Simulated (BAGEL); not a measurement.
# GaH2O (SMILES [O][GaH2]): UHF/def2-TZVP (density fitting with qzvpp-jkfit)

Aim: the vertical doublet–quartet gap of GaH2O at UHF/def2-TZVP (density fitting with qzvpp-jkfit), from 2 runs. 

Program for the calculation: BAGEL 1.2.2.

11 further runs of the same task are left out: 6 that didn't finish, 5 set aside as unsound or not needed.

## Step 1: The molecule

GaH2O has 4 atoms, charge 0, and is taken as a doublet. SMILES: `[O][GaH2]`. The coordinates come from a PBE0-D4/def2-TZVP relaxation.

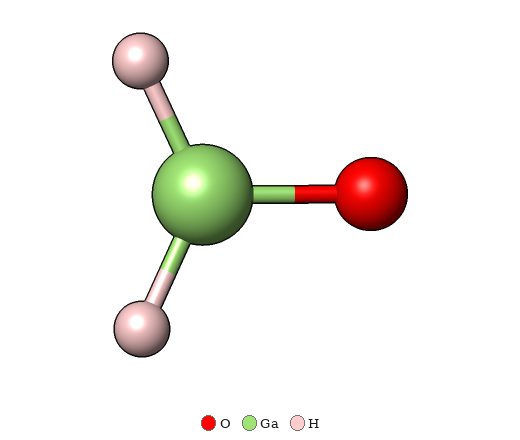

The structure, seen from a chosen angle (oxygen red, gallium green, hydrogen pink).

## Step 2: The energy at UHF/def2-TZVP (density fitting with qzvpp-jkfit)

calc.json reads:

```json
{ "bagel" : [

{
  "title" : "molecule",
  "basis" : "def2-tzvp.json",
  "df_basis" : "qzvpp-jkfit",
  "angstrom" : "true",
  "geometry" : [
    { "atom" : "O", "xyz" : [   -0.885700,   -0.494600,    1.322100 ] },
    { "atom" : "Ga", "xyz" : [    0.078800,    0.019500,   -0.100900 ] },
    { "atom" : "H", "xyz" : [   -0.675200,   -0.040800,   -1.460300 ] },
    { "atom" : "H", "xyz" : [    1.537600,    0.455600,    0.218700 ] }
  ]
},
{ "title" : "uhf", "nopen" : 1 },
{ "title" : "print", "file" : "orbitals.molden", "orbitals" : "true" }

]}
```

The basis set def2-TZVP is read from a file made from the Basis Set Exchange's data (not shown).

On the command line:

```
$ BAGEL_NUM_THREADS=1 BAGEL calc.json > calc.out
```

What it wrote:

```text
* using 1 threads per process

  ===============================================================
  ===============================================================

  *** Geometry ***

  { "atom" : "O", "xyz" : [     -1.673730,     -0.934659,      2.498407 ] },
  { "atom" : "Ga", "xyz" : [      0.148910,      0.036850,     -0.190673 ] },
  { "atom" : "H", "xyz" : [     -1.275943,     -0.077101,     -2.759567 ] },
  { "atom" : "H", "xyz" : [      2.905643,      0.860959,      0.413283 ] },

  Number of auxiliary basis functions:      379

  Since a DF basis is specified, we compute 2- and 3-index integrals:
    o Being stored without compression. Storage requirement is 0.025 GB

  Number of basis functions:       91
  Number of electrons      :       41

    * METHOD: MOLECULE                             0.16

  *** Open-shell HF ***

  === Nuclear Repulsion ===
    97.4124220570

      * DIIS with orbital gradients will be used.

  === UHF iteration (def2-tzvp.json) ===
      0      -1998.57218439          0.07166260           0.09
      1      -1995.40757176          0.16951135           0.09
      2      -1994.37955879          0.18943028           0.09
      3      -1998.88645694          0.04578487           0.09
      4      -1999.09115346          0.02090395           0.09
      5      -1999.17968654          0.00961559           0.09
      6      -1999.22777399          0.00860298           0.09
      7      -1999.25707812          0.00492753           0.09
      8      -1999.26835011          0.00273074           0.09
      9      -1999.26939205          0.00049428           0.09
     10      -1999.26977555          0.00026594           0.09
     11      -1999.26986788          0.00008415           0.09
     12      -1999.26989134          0.00001596           0.09
     13      -1999.26989909          0.00000664           0.09
     14      -1999.26990160          0.00000316           0.09
     15      -1999.26990185          0.00000090           0.09
     16      -1999.26990186          0.00000027           0.09
     17      -1999.26990186          0.00000009           0.09
     18      -1999.26990186          0.00000004           0.09
     19      -1999.26990186          0.00000003           0.09
     20      -1999.26990186          0.00000002           0.09
     21      -1999.26990186          0.00000001           0.09
     22      -1999.26990186          0.00000001           0.09
    * SCF iteration converged.

    * S^2 (UHF) is 0.7600

    * Permanent dipole moment:
           (   -0.449216,    -0.239372,     0.662792) a.u.

    * METHOD: UHF                                  2.20

    * METHOD: PRINT                                0.02

  ===============================================================
```

Wall time 2.5 s (1 thread of Arm Neoverse V1, shared host); peak memory 0.1 GiB.

## Step 3: The quartet at the same level

hf.json reads:

```json
{ "bagel": [

{
  "title": "molecule",
  "basis": "def2-tzvp.json",
  "df_basis": "qzvpp-jkfit",
  "angstrom": "true",
  "geometry": [
    { "atom": "O", "xyz": [   -0.885700,   -0.494600,    1.322100 ] },
    { "atom": "Ga", "xyz": [    0.078800,    0.019500,   -0.100900 ] },
    { "atom": "H", "xyz": [   -0.675200,   -0.040800,   -1.460300 ] },
    { "atom": "H", "xyz": [    1.537600,    0.455600,    0.218700 ] }
  ]
},
{
  "title": "uhf",
  "nopen": 3
},
{
  "title": "print",
  "file": "orbitals.molden",
  "orbitals": "true"
}

]}
```

The basis set def2-TZVP is read from a file made from the Basis Set Exchange's data (not shown).

On the command line:

```
$ BAGEL_NUM_THREADS=1 BAGEL hf.json > hf.out
```

What it wrote:

```text
* using 1 threads per process

  ===============================================================
  ===============================================================

  *** Geometry ***

  { "atom" : "O", "xyz" : [     -1.673730,     -0.934659,      2.498407 ] },
  { "atom" : "Ga", "xyz" : [      0.148910,      0.036850,     -0.190673 ] },
  { "atom" : "H", "xyz" : [     -1.275943,     -0.077101,     -2.759567 ] },
  { "atom" : "H", "xyz" : [      2.905643,      0.860959,      0.413283 ] },

  Number of auxiliary basis functions:      379

  Since a DF basis is specified, we compute 2- and 3-index integrals:
    o Being stored without compression. Storage requirement is 0.025 GB

  Number of basis functions:       91
  Number of electrons      :       41

    * METHOD: MOLECULE                             0.16

  *** Open-shell HF ***

  === Nuclear Repulsion ===
    97.4124220570

      * DIIS with orbital gradients will be used.

  === UHF iteration (def2-tzvp.json) ===
      0      -1998.59834351          0.05579913           0.09
      1      -1998.33083191          0.07632531           0.09
      2      -1997.85098062          0.10075740           0.09
      3      -1998.99039805          0.00820643           0.09
      4      -1999.02415920          0.00618750           0.09
      5      -1999.04741275          0.00312424           0.09
      6      -1999.05582890          0.00171904           0.09
      7      -1999.05907554          0.00093532           0.09
      8      -1999.06057924          0.00038669           0.09
      9      -1999.06067813          0.00034872           0.09
     10      -1999.06084237          0.00015186           0.09
     11      -1999.06089981          0.00008063           0.09
     12      -1999.06091676          0.00002006           0.09
     13      -1999.06091707          0.00000903           0.09
     14      -1999.06091711          0.00000544           0.09
     15      -1999.06091712          0.00000172           0.09
     16      -1999.06091712          0.00000079           0.09
     17      -1999.06091712          0.00000053           0.09
     18      -1999.06091712          0.00000035           0.09
     19      -1999.06091712          0.00000017           0.09
     20      -1999.06091712          0.00000015           0.09
     21      -1999.06091712          0.00000015           0.09
     22      -1999.06091712          0.00000015           0.09
     23      -1999.06091712          0.00000014           0.09
     24      -1999.06091712          0.00000009           0.09
     25      -1999.06091712          0.00000004           0.09
     26      -1999.06091712          0.00000003           0.09
     27      -1999.06091712          0.00000003           0.09
     28      -1999.06091712          0.00000002           0.09
     29      -1999.06091712          0.00000001           0.09
     30      -1999.06091712          0.00000001           0.09
    * SCF iteration converged.

    * S^2 (UHF) is 3.7692

    * Permanent dipole moment:
           (    0.628554,     0.334707,    -0.927217) a.u.

    * METHOD: UHF                                  2.97

    * METHOD: PRINT                                0.02

  ===============================================================
```

Run time: 3.3 s. Hardware: 1 thread of Arm Neoverse V1, shared host; peak memory 0.1 GiB.

## Step 4: Summary of results

At UHF/def2-TZVP (density fitting with qzvpp-jkfit):

| quantity | value |
| --- | --- |
| doublet: total energy | -1999.26990 Eh |
| doublet: dipole moment | 2.12 D |
| doublet: ⟨S²⟩ | 0.760 |
| quartet: total energy | -1999.06092 Eh |
| quartet: dipole moment | 2.97 D |
| quartet: ⟨S²⟩ | 3.769 |
| vertical energy of the quartet above the doublet | 5.687 eV |

At this shape the quartet lies 5.69 eV (549 kJ/mol) above the doublet.
